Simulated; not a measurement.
# Electron bands of ZrS₂ under strain

A single layer of ZrS₂ with a hexagonal cell, 2.9 Å from its lowest to its highest nuclei, a = 3.611 Å in the plane. Calculated with the LDA functional (a plane-wave cutoff of 420 eV and 12 × 12 × 1 k-points). Changes of the cell edges count from the unstrained cell. Each panel has its zero at its own valence-band top.

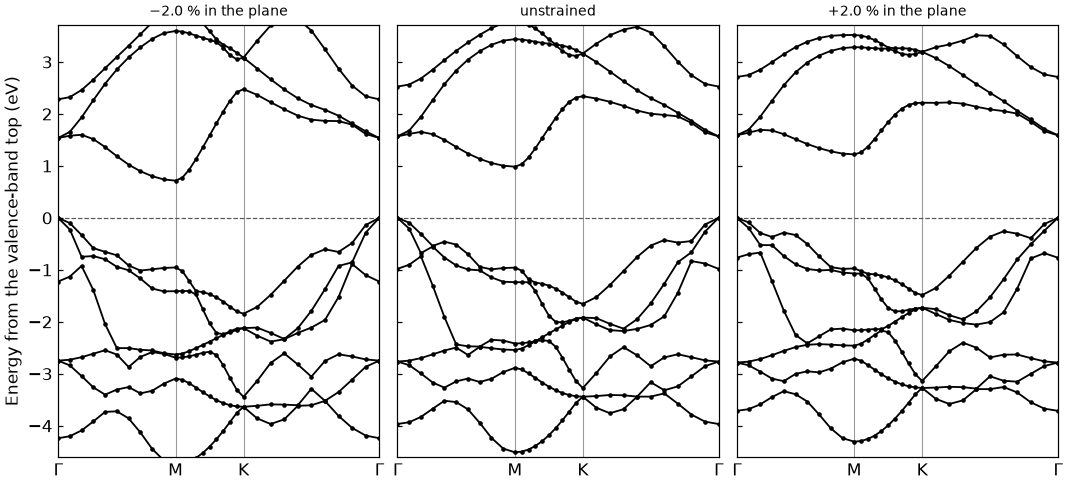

| cell | gap on the path (eV) | smallest vertical gap (eV) | valence top | conduction bottom |
| --- | --- | --- | --- | --- |
| −2.0 % in the plane | 0.72 | 1.54 | Γ | M |
| unstrained | 0.98 | 1.57 | Γ | M |
| +2.0 % in the plane | 1.22 | 1.59 | Γ | M |

The gap on this path is largest at +2.0 % in the plane, 1.22 eV, and smallest at −2.0 % in the plane, 0.72 eV. LDA as a rule gives too small a gap, so the measured one is probably larger.

Run times and hardware (SCF and bands, LDA, ZrS2, 3 atoms, k-mesh 12×12×1, cutoff 420 eV): 3 runs, 13 s each, on 16 threads of Intel Xeon 6975P-C (Granite Rapids), shared host.
